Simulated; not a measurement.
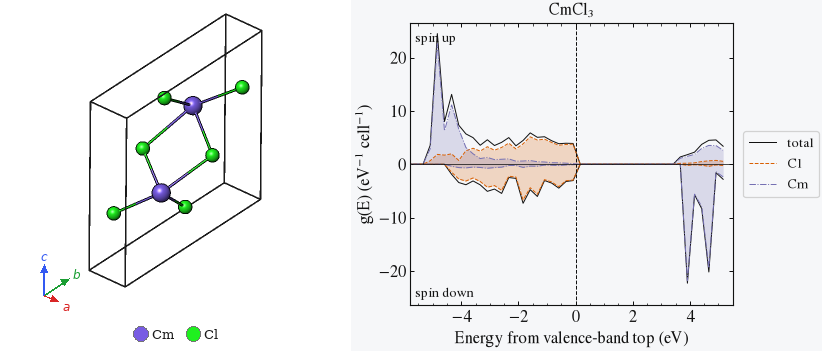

Density of states, beside the structure. Energies are counted from the top of the valence band. The partial curves are projected on Löwdin-orthogonalised atomic shells. Spin-down states are drawn negative.

System: CmCl$_{3}$, space group P1, 8 atoms in the cell; a = 7.72 Å, b = 7.77 Å, c = 4.11 Å, α = 89.59°, β = 88.76°, γ = 57.10°.

Computed with an electronic-structure code: DFT with PBE, PAW plane waves, Ueff = 4.74 eV on Cm f, spin-polarised, 3×3×5 k mesh, 420 eV cutoff.

Metal or insulator, going by the density of states?

There is a gap; over the k points computed it is 3.60 eV.

How wide is the upper valence band?

The upper group of valence states starts about 5.1 eV under the valence-band top, with a gap beneath it; it holds about 50 electrons a cell.

The run may have settled in a state above the lowest, so this need not be the ground state. The atoms aren't at rest in this cell (largest force 4.2 eV/Å), so the relaxed material can differ. Spin-orbit coupling is left out, which matters for Cm.

Time and hardware: the run behind this (8 atoms in its input) took 32 s on one thread of Intel Xeon Gold 6455B (Sapphire Rapids). Command: `dft run input.yaml --threads 1 --pin off --max-ram 2560MiB --backend cpu --events-out ev --progress --plain --runs-dir out`. The host was shared with other jobs. The program was a development build.
